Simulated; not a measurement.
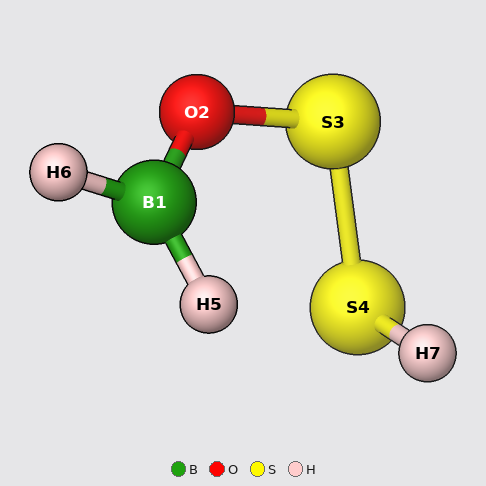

The atoms are numbered. The geometry was computed by an optimisation with PBE0-D4/def2-TZVP. No frequency run is at hand to confirm it as a minimum.

Give the bond lengths.

```json
{"bond": "B1–O2", "length (Å)": "1.347"}
{"bond": "B1–H5", "length (Å)": "1.197"}
{"bond": "B1–H6", "length (Å)": "1.195"}
{"bond": "O2–S3", "length (Å)": "1.681"}
{"bond": "S3–S4", "length (Å)": "1.995"}
{"bond": "S4–H7", "length (Å)": "1.352"}
```

The PBE0-D4/def2-TZVP run behind this (7 atoms in its input) needed 75 s of wall time on 2 threads of Arm Neoverse V1. The host was shared, and the program was a development build.
